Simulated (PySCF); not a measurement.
```xyz
6
charge 0, multiplicity 1
F    -0.6989   -1.5022    0.9647
B    -0.7140   -0.4423    0.1810
F    -1.8851   -0.0823   -0.3051
B     0.7228    0.4317   -0.1932
F     1.1456    1.4283    0.5590
F     1.4513    0.1376   -1.2513
```

What structure does this define?

Formula B₂F₄. Its SMILES string is `FB(F)B(F)F`. It has no ring. Coordination: 2 B trigonal planar.

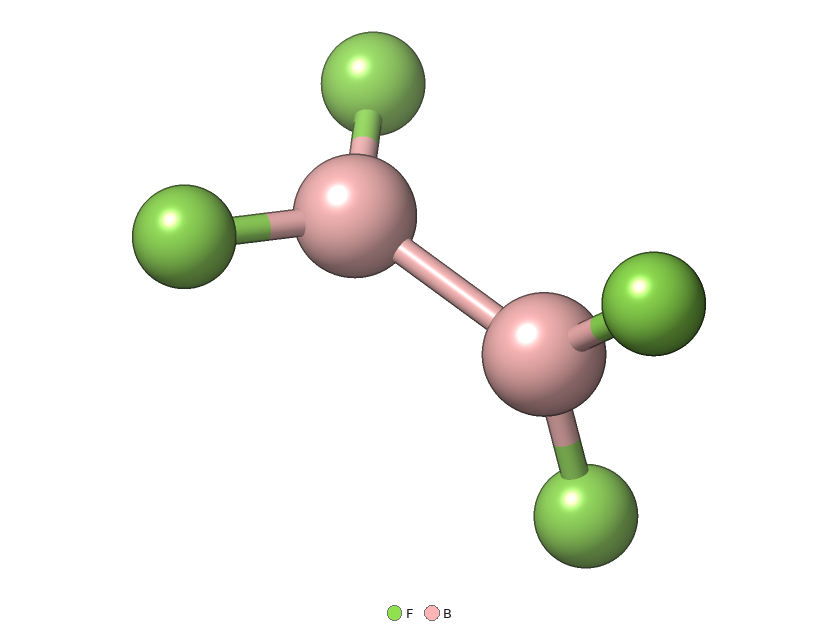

Source: calculation with PySCF.

The PySCF run behind this (6 atoms in its input) took 14 s of wall time on one thread of Arm Neoverse N1, with a peak memory of 0.79 GiB. The host was shared, so the time is rough.
